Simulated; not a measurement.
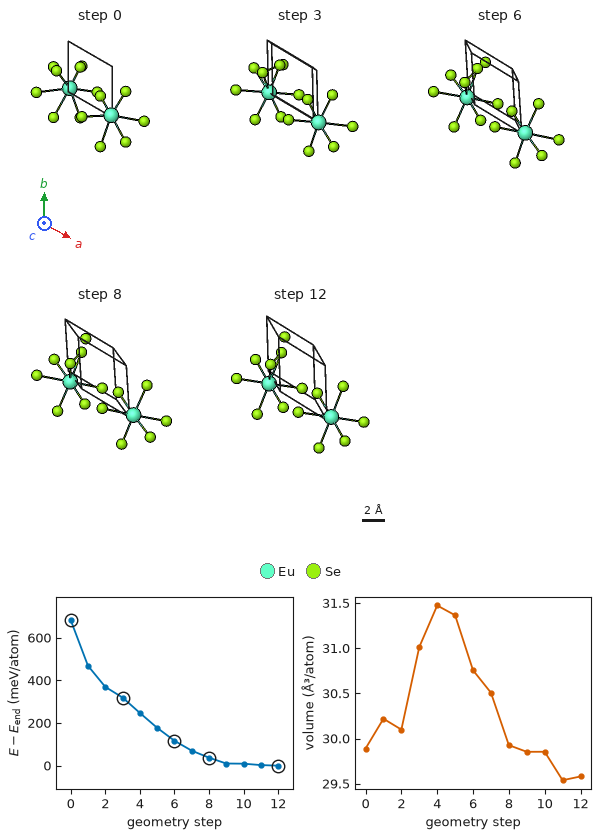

Frames of a relaxation of solid EuSe2 (built on the CdI2 type) (coarse preliminary run), marked on the history of the run. A ball-and-stick model of the cell of the calculation, seen along the c axis.

Case: atoms moved at random (sigma 0.15 Å), then relaxed.

All numbers below come from an electronic-structure code, DFT PBE+U, scalar-relativistic, plane waves, PAW. Settings: plane-wave cutoff 420 eV; k-point mesh 5 × 5 × 3; occupations gaussian; smearing width 0.05 eV; U Eu 6.0 eV; collinear spin; cell and atoms relaxed; force threshold 0.02 eV/Å; at most 80 steps.

Question: Describe the path.

Answer: The run was cut off at its time limit before the relaxation converged, so the last structure is only a point on the way. Over 12 geometry steps the energy falls by 683 meV per atom. Largest force component: 3.8 eV/Å at the start, 0.028 eV/Å at the end. Pressure: 3.56 GPa at the start and 0.05 GPa at the end. The atom that moves furthest relative to the cell is a Se atom (0.99 Å roughly along +b). Largest moves by element: Se 0.99 Å, Eu 0.85 Å. Cell: a 4.733 → 5.221 Å (+10.3 %), b 4.733 → 5.212 Å (+10.1 %), c 9.245 → 8.878 Å (−4.0 %), α 90.0° → 113.6°, β 90.0° → 66.5°, γ 120.0° → 124.6°. Volume −1.0 %. Among the contacts that change: Eu–Se 4.489 → 3.180 Å, Eu–Se 4.298 → 3.177 Å, Eu–Se 4.159 → 3.179 Å, Se–Se 3.283 → 2.451 Å. New bonds form, among them: Eu–Se (4.16 → 3.18 Å), Eu–Se (4.30 → 3.18 Å), Eu–Se (4.49 → 3.18 Å), Se–Se (3.28 → 2.45 Å). Bond angles that change, for instance: Eu–Se–Eu 138.4° → 102.9°, Se–Eu–Se 88.8° → 66.6°, Se–Eu–Se 88.0° → 67.2°. Within 0.06 Å the space group is P1 at the start and C2/c at the end; at a tighter tolerance small leftover displacements or strains of the cell lower it. From step 0 to 3: a Se atom moves most (0.50 Å), volume +3.8 %, energy −363 meV per atom. From step 3 to 6: Se atoms move most (0.48 Å), volume −0.8 %, energy −203 meV per atom. From step 6 to 8: a Se atom moves most (0.35 Å), volume −2.7 %, energy −79.5 meV per atom. From step 8 to 12: a Se atom moves most (0.18 Å), volume −1.2 %, energy −37.6 meV per atom.

```tsv
step	E − E(0), meV/atom	largest force component, eV/Å	pressure, GPa	volume, Å³/atom
0	0.00	3.8345	3.56	29.890
1	-214.45	0.8718	0.26	30.220
2	-313.40	0.4837	0.95	30.100
3	-363.40	1.3255	1.37	31.014
4	-435.59	0.6602	0.24	31.474
5	-505.33	0.6765	-0.43	31.365
6	-566.00	0.7442	0.33	30.757
7	-612.63	0.6103	0.35	30.508
8	-645.52	1.0102	0.57	29.927
9	-672.95	0.1731	0.31	29.854
10	-673.77	0.1936	-0.10	29.854
11	-680.29	0.1904	0.04	29.539
12	-683.09	0.0278	0.05	29.581
```

The PBE+U cell relaxation behind this (6 atoms in its input) was stopped at its time limit after 19 min of wall time on 2 threads of Arm Neoverse V2, with a peak memory of 1.1 GiB. Command: `dft run input.yaml --threads 2 --pin off --max-ram 2662MiB --backend cpu --events-out ev --progress --plain --runs-dir out`. The host was shared with other jobs. The program was a development build.
